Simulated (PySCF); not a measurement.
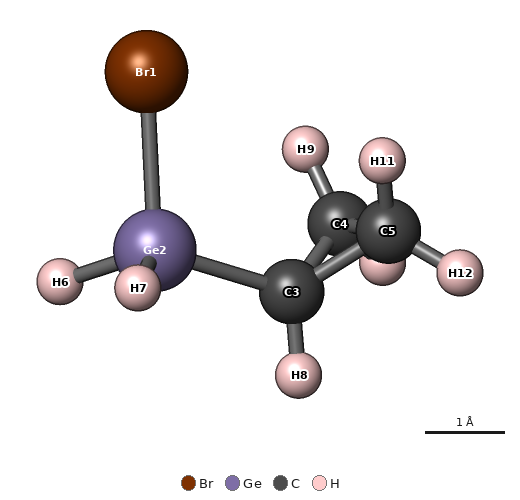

The input geometry (ball-and-stick view, seen at a tilt; atoms are numbered from 1 in the order of the input). Sticks mark near contacts. Bond lengths as drawn: Br–Ge 2.27 Å, C–C 1.47 to 1.49 Å, C–Ge 1.98 Å, C–H 1.06 to 1.11 Å and Ge–H 1.51 to 1.52 Å.

## Geometry relaxation of C$_{3}$H$_{7}$BrGe

System: C$_{3}$H$_{7}$BrGe, SMILES [Br][GeH2][CH]1CC1.
Method: PBE0-D3(BJ)/def2-SVP geometry optimisation, gas phase (PySCF 2.14.0).

### What the program printed
```
step   0  E = -4768.34816828  max force = 0.037183
step   1  E = -4768.35266367  max force = 0.005390
step   2  E = -4768.35296612  max force = 0.001004
step   3  E = -4768.35297666  max force = 0.000732
step   4  E = -4768.35289798  max force = 0.001827
step   5  E = -4768.35295784  max force = 0.000850
step   6  E = -4768.35294671  max force = 0.001045
step   7  E = -4768.35296405  max force = 0.001082
step   8  E = -4768.35298011  max force = 0.000930
step   9  E = -4768.35299218  max force = 0.000611
step  10  E = -4768.35300036  max force = 0.000317
optimisation converged
```

### Trajectory as extended XYZ (Å, eV, eV/Å), 9 of the 11 frames kept, from step=0 to step=10
```
12
Properties=species:S:1:pos:R:3:forces:R:3 step=0 energy=-129753.36269
Br    1.9618    0.9170    1.8000   -0.0597   0.3594   0.6549
Ge    1.7078   -0.0529   -0.2420   -0.7626  -0.0438  -0.5881
C    -0.2208   -0.3123   -0.5949    1.9120   0.5197   0.4500
C    -1.1211   -0.6085    0.5316   -1.5164  -0.8048   0.4185
C    -1.2052    0.7108   -0.1499    0.5791   0.4014   0.8185
H     2.5141   -1.3247   -0.1598    0.1550  -0.5958   0.0006
H     2.4046    0.8811   -1.2210    0.0163   0.2345  -0.2712
H    -0.3906   -0.7915   -1.5369   -0.2502  -0.4778  -0.7687
H    -0.7739   -0.6404    1.5665    0.2989   0.0682   0.0026
H    -1.9520   -1.3201    0.3586    0.3618   0.2117  -0.0051
H    -0.8597    1.5730    0.4275    0.1614   0.0508  -0.0525
H    -2.0253    0.9403   -0.7885   -0.8956   0.0763  -0.6596
12
Properties=species:S:1:pos:R:3:forces:R:3 step=1 energy=-129753.48501
Br    2.2109    1.6949    2.2309    0.0459  -0.0420  -0.1103
Ge    2.0092    0.6200    0.1712    0.1670  -0.1916   0.1084
C     0.1384    0.2315   -0.0625   -0.2537  -0.0150  -0.1958
C    -0.7738   -0.1448    1.0792    0.2772   0.1134  -0.0497
C    -0.9217    1.1861    0.4204   -0.1820   0.0158  -0.1361
H     2.8517   -0.6806    0.2488   -0.0452   0.2224   0.0091
H     2.5677    1.5869   -0.8937   -0.0333  -0.0538   0.0769
H    -0.0660   -0.2700   -1.0213    0.0226   0.0711   0.1239
H    -0.3483   -0.1630    2.0854    0.0022  -0.0077   0.0756
H    -1.5155   -0.9178    0.8856   -0.1307  -0.0909  -0.0194
H    -0.5967    2.0637    0.9850    0.0147   0.0382   0.0423
H    -1.7883    1.3680   -0.2283    0.1154  -0.0599   0.0749
12
Properties=species:S:1:pos:R:3:forces:R:3 step=2 energy=-129753.49324
Br    2.2342    1.6789    2.2225    0.0082   0.0018  -0.0262
Ge    2.0079    0.6081    0.1715   -0.0507  -0.0370   0.0100
C     0.1267    0.2362   -0.0743   -0.0173   0.0372  -0.0127
C    -0.7635   -0.1383    1.0818    0.0211  -0.0516  -0.0455
C    -0.9326    1.1876    0.4165    0.0211   0.0455   0.0361
H     2.8593   -0.6709    0.2483    0.0088   0.0060   0.0110
H     2.5682    1.5767   -0.8816    0.0089   0.0143  -0.0194
H    -0.0836   -0.2653   -1.0271    0.0140  -0.0029   0.0228
H    -0.3257   -0.1492    2.0851   -0.0167   0.0022   0.0032
H    -1.5109   -0.9166    0.9036   -0.0064   0.0157   0.0238
H    -0.6082    2.0703    0.9768   -0.0004   0.0067  -0.0096
H    -1.8041    1.3573   -0.2222    0.0092  -0.0379   0.0066
12
Properties=species:S:1:pos:R:3:forces:R:3 step=4 energy=-129753.49139
Br    2.2947    1.7393    2.1244   -0.0128   0.0184   0.0314
Ge    1.9965    0.5950    0.1291    0.0627   0.0834  -0.0488
C     0.1109    0.2336   -0.0647    0.0217  -0.0402   0.0503
C    -0.7523   -0.1396    1.1091   -0.0327   0.0405   0.0940
C    -0.9300    1.1904    0.4506    0.0080  -0.0472   0.0051
H     2.8616   -0.6701    0.2331   -0.0093  -0.0478  -0.0054
H     2.5347    1.5363   -0.9642   -0.0185  -0.0396  -0.0091
H    -0.1186   -0.2754   -1.0062   -0.0276  -0.0007  -0.0690
H    -0.3025   -0.1523    2.1069    0.0323   0.0016  -0.0049
H    -1.5187   -0.9046    0.9549    0.0226   0.0007  -0.0155
H    -0.5930    2.0775    0.9965   -0.0015  -0.0141  -0.0042
H    -1.8157    1.3447   -0.1686   -0.0449   0.0451  -0.0237
12
Properties=species:S:1:pos:R:3:forces:R:3 step=5 energy=-129753.49302
Br    2.2727    1.7147    2.1635   -0.0021   0.0173   0.0079
Ge    2.0008    0.6002    0.1455    0.0307   0.0390  -0.0259
C     0.1173    0.2342   -0.0677    0.0020  -0.0129   0.0256
C    -0.7574   -0.1390    1.0987   -0.0072   0.0096   0.0437
C    -0.9308    1.1893    0.4370    0.0086  -0.0162   0.0151
H     2.8618   -0.6699    0.2378   -0.0048  -0.0258  -0.0005
H     2.5470    1.5538   -0.9318   -0.0113  -0.0238  -0.0095
H    -0.1044   -0.2725   -1.0134   -0.0128  -0.0024  -0.0372
H    -0.3133   -0.1508    2.0989    0.0156   0.0015   0.0002
H    -1.5164   -0.9091    0.9348    0.0083   0.0049  -0.0017
H    -0.5989    2.0751    0.9881   -0.0015  -0.0070  -0.0045
H    -1.8107    1.3489   -0.1905   -0.0254   0.0160  -0.0132
12
Properties=species:S:1:pos:R:3:forces:R:3 step=6 energy=-129753.49271
Br    2.2905    1.7309    2.1336   -0.0079   0.0134   0.0079
Ge    1.9972    0.5968    0.1300    0.0537   0.0432  -0.0281
C     0.1119    0.2325   -0.0639    0.0103  -0.0235   0.0213
C    -0.7525   -0.1370    1.1108   -0.0110   0.0273   0.0536
C    -0.9303    1.1905    0.4477   -0.0103  -0.0429  -0.0041
H     2.8590   -0.6731    0.2275   -0.0130  -0.0183  -0.0031
H     2.5346    1.5407   -0.9607   -0.0128  -0.0308  -0.0067
H    -0.1177   -0.2773   -1.0061   -0.0174   0.0050  -0.0337
H    -0.3013   -0.1477    2.1079    0.0239   0.0041   0.0010
H    -1.5146   -0.9053    0.9551    0.0035  -0.0026  -0.0031
H    -0.5937    2.0782    0.9923    0.0026  -0.0032   0.0004
H    -1.8156    1.3458   -0.1733   -0.0216   0.0283  -0.0055
12
Properties=species:S:1:pos:R:3:forces:R:3 step=8 energy=-129753.49362
Br    2.3007    1.7429    2.1059   -0.0006  -0.0006  -0.0165
Ge    1.9946    0.5944    0.1109    0.0219   0.0015  -0.0004
C     0.1059    0.2303   -0.0607    0.0070  -0.0197  -0.0174
C    -0.7439   -0.1320    1.1272   -0.0073   0.0276   0.0212
C    -0.9300    1.1915    0.4582   -0.0342  -0.0478  -0.0272
H     2.8491   -0.6821    0.2103   -0.0131   0.0126   0.0000
H     2.5230    1.5262   -0.9930   -0.0012  -0.0171  -0.0116
H    -0.1349   -0.2840   -0.9995   -0.0086   0.0229   0.0160
H    -0.2791   -0.1382    2.1180    0.0174   0.0073   0.0027
H    -1.5074   -0.9009    0.9835   -0.0031  -0.0103   0.0063
H    -0.5867    2.0816    0.9939    0.0085   0.0097   0.0047
H    -1.8236    1.3453   -0.1537    0.0133   0.0139   0.0221
12
Properties=species:S:1:pos:R:3:forces:R:3 step=9 energy=-129753.49395
Br    2.3053    1.7467    2.0916    0.0031  -0.0005  -0.0168
Ge    1.9928    0.5923    0.1011    0.0005  -0.0042   0.0026
C     0.1024    0.2290   -0.0597    0.0094  -0.0099  -0.0153
C    -0.7397   -0.1292    1.1350   -0.0103   0.0161   0.0118
C    -0.9300    1.1920    0.4631   -0.0189  -0.0314  -0.0138
H     2.8442   -0.6855    0.2018   -0.0054   0.0087   0.0015
H     2.5182    1.5185   -1.0084    0.0011  -0.0113  -0.0144
H    -0.1445   -0.2870   -0.9958   -0.0092   0.0168   0.0140
H    -0.2672   -0.1325    2.1223    0.0115   0.0075   0.0017
H    -1.5044   -0.8986    0.9985    0.0031  -0.0057   0.0101
H    -0.5823    2.0832    0.9944    0.0061   0.0063   0.0011
H    -1.8274    1.3459   -0.1429    0.0091   0.0077   0.0177
12
Properties=species:S:1:pos:R:3:forces:R:3 step=10 energy=-129753.49417
Br    2.3125    1.7509    2.0730    0.0038   0.0011  -0.0135
Ge    1.9900    0.5891    0.0890   -0.0081  -0.0056   0.0004
C     0.0980    0.2275   -0.0583    0.0099  -0.0028  -0.0103
C    -0.7349   -0.1257    1.1446   -0.0104   0.0077   0.0058
C    -0.9296    1.1930    0.4693   -0.0052  -0.0163  -0.0006
H     2.8394   -0.6894    0.1913   -0.0007   0.0038   0.0017
H     2.5116    1.5088   -1.0276    0.0007  -0.0086  -0.0144
H    -0.1567   -0.2907   -0.9908   -0.0102   0.0092   0.0077
H    -0.2536   -0.1255    2.1277    0.0078   0.0075   0.0020
H    -1.5010   -0.8953    1.0172    0.0060  -0.0028   0.0116
H    -0.5764    2.0855    0.9951    0.0040   0.0035  -0.0015
H    -1.8315    1.3468   -0.1295    0.0026   0.0033   0.0111
```

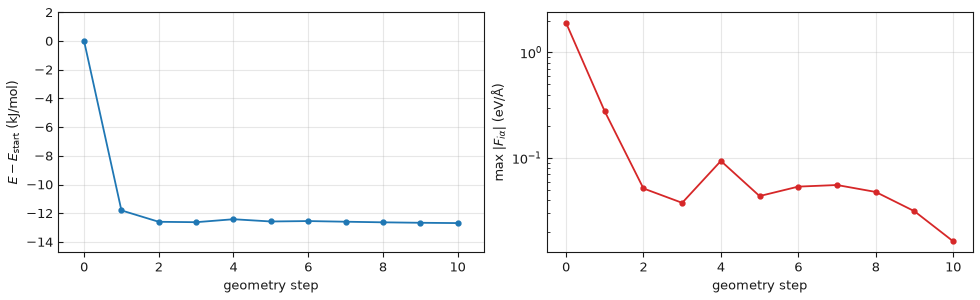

Progress of the relaxation, step by step (steps are counted from 0).

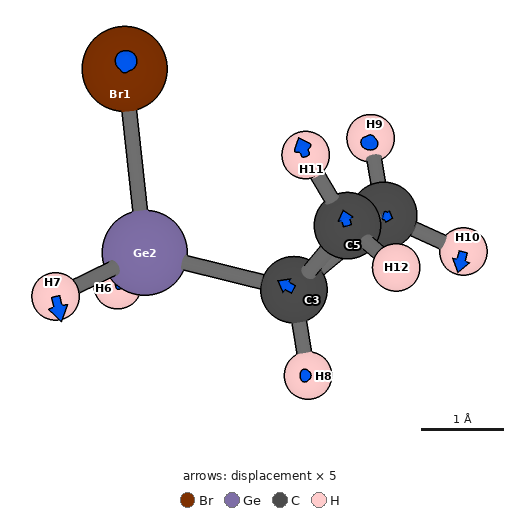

The starting structure with the displacements as blue arrows, magnified 5 times (ball-and-stick view, seen at a tilt). The two geometries are laid on each other by the best rigid fit. Br1 moves most after the best rigid fit: 0.11 Å. Largest moves by element: Br 0.11 Å, H 0.09 Å, C 0.05 Å, Ge 0.01 Å. Among the contacts that change: Br1–Ge2 2.275 → 2.322 Å, Ge2–C3 1.978 → 1.932 Å, C3–C4 1.472 → 1.505 Å, Ge2–H6 1.508 → 1.538 Å. Among the angles that change: C3–C4–H9 122.5° → 118.3°, H6–Ge2–H7 107.9° → 111.0°, C4–C3–H8 119.1° → 116.1°. After 10 geometry steps the energy has fallen by 12.7 kJ/mol. The largest force component goes from 1.9 to 0.016 eV/Å. (Atoms are counted from 1 in the order of the input.)

This output came from the following input.

### The input
```
{"job": {"xc": "PBE0", "basis": "def2-SVP", "d3": "d3bj", "grid": 1, "shake": 0.01, "kind": "geom"}, "charge": 0, "multiplicity": 1}
Br     1.961830     0.916950     1.799960
Ge     1.707830    -0.052950    -0.242000
C     -0.220810    -0.312300    -0.594940
C     -1.121110    -0.608520     0.531600
C     -1.205170     0.710800    -0.149890
H      2.514050    -1.324720    -0.159850
H      2.404570     0.881070    -1.221020
H     -0.390560    -0.791480    -1.536930
H     -0.773930    -0.640360     1.566500
H     -1.951990    -1.320080     0.358620
H     -0.859690     1.572980     0.427480
H     -2.025330     0.940340    -0.788550
```

The first line tells a small driver script what to run in PySCF; the rest is the geometry in Å.

Run as:
```bash
OMP_NUM_THREADS=1 python <driver script> task.json out
```

### Summary

```csv
quantity,value
outcome,converged
total energy,−4768.353000 hartree
dipole moment,2.37 D
point group,C1
hardware,"1 CPU thread, shared host"
wall time,2.1 min
peak memory,0.54 GiB
```

Hardware used: one thread of Arm Neoverse V1. The machine was shared with other jobs.
